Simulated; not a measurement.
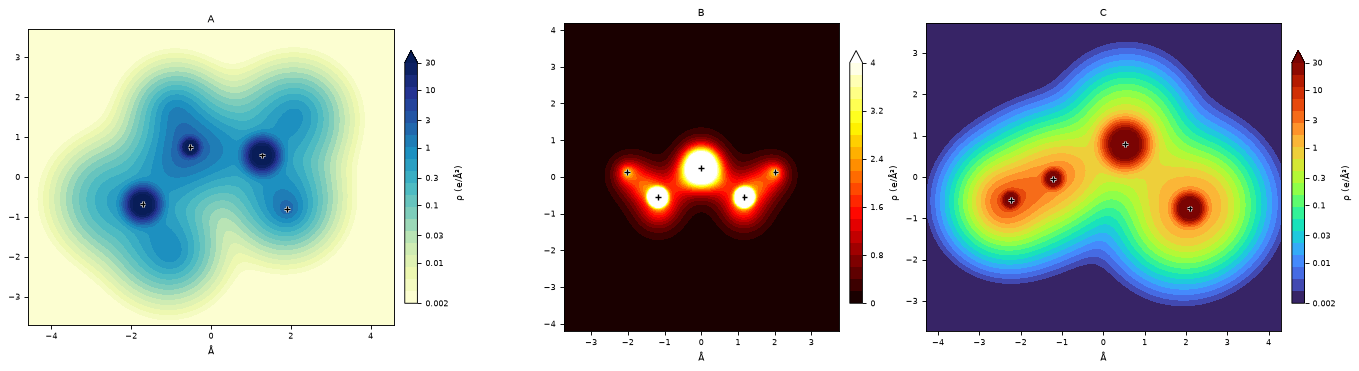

The electron density of 3 systems, each on a plane through atoms (crosses mark nuclei in the plane).

All numbers below come from an electronic-structure code, RKS PBE0-D4/def2-TZVPP.

System 1: CH$_{6}$OSi$_{2}$ (SMILES [SiH3]C1O[SiH2]1), the plane of atoms Si1, C2 and Si4. Geometry: PBE0-D4/def2-TZVP.

```xyz
10

Si   -0.1288    1.5214    0.2721
C    -0.2521   -0.3191    0.5527
O     1.0697   -1.0146    0.6246
Si    0.2126   -1.5482   -0.6921
H    -1.4980    2.0609    0.0521
H     0.4822    2.2127    1.4384
H     0.7048    1.7776   -0.9316
H    -0.9219   -0.6506    1.3485
H     0.7100   -1.1561   -2.0274
H    -0.2956   -2.9352   -0.6343
```

System 2: C$_{2}$H$_{9}$GaO (SMILES C[O+](C)[GaH3-]), the plane of atoms O2, C3 and H10. Geometry: PBE0-D4/def2-TZVP.

```xyz
13

C    -0.1277    1.2081   -0.8203
O    -0.3727    0.2146    0.1629
C     0.3617    0.4331    1.3573
Ga   -0.3232   -1.7977   -0.5653
H    -0.7489    0.9679   -1.6810
H    -0.4011    2.1906   -0.4257
H     0.9270    1.2063   -1.1144
H     0.0947    1.4057    1.7799
H     1.4379    0.3970    1.1592
H     0.0896   -0.3601    2.0510
H    -1.3553   -1.5957   -1.7398
H    -0.7807   -2.4914    0.7745
H     1.2190   -1.8132   -0.9233
```

System 3: CH$_{3}$GeNS (SMILES N#[C][GeH2][SH]), the plane of atoms C2, Ge3 and S4. Geometry: PBE0-D4/def2-TZVP.

```xyz
7

N     1.8482   -1.7819    0.7797
C     1.0917   -0.9272    0.6268
Ge   -0.1657    0.5061    0.3363
S    -1.6745   -0.1358   -1.1386
H     0.6556    1.7021   -0.1476
H    -0.8952    0.7554    1.6542
H    -0.7990   -0.1867   -2.1566
```

Q: Match each panel to its system.

A: Panel A is system 1, CH$_{6}$OSi$_{2}$: the plane holds Si, C and H. C–Si (1.81 Å): the density is about 0.91 e/Å³ at the midpoint. Panel B is system 2, C$_{2}$H$_{9}$GaO: the plane holds C, O and H. C–O (1.42 Å): ρ is about 2 e/Å³ halfway, with its minimum of 1.7 e/Å³ about 0.5 Å from C. Panel C is system 3, CH$_{3}$GeNS: the plane holds N, C, Ge and S. C–N (1.15 Å): ρ is about 3.7 e/Å³ halfway.

Cost: 3 timed runs behind this (PBE0-D4/def2-TZVPP single point; inputs of 7 to 13 atoms) needed 1.9 to 3.5 s of wall time each, on 2 to 4 threads of various AMD EPYC, Arm Neoverse and Intel Xeon processors. Launch command of the longest: `dft run in.yaml --threads 4 --pin off --events-out ev --progress --plain --max-ram 10444MiB`. The hosts were shared with other jobs. The program was a development build.
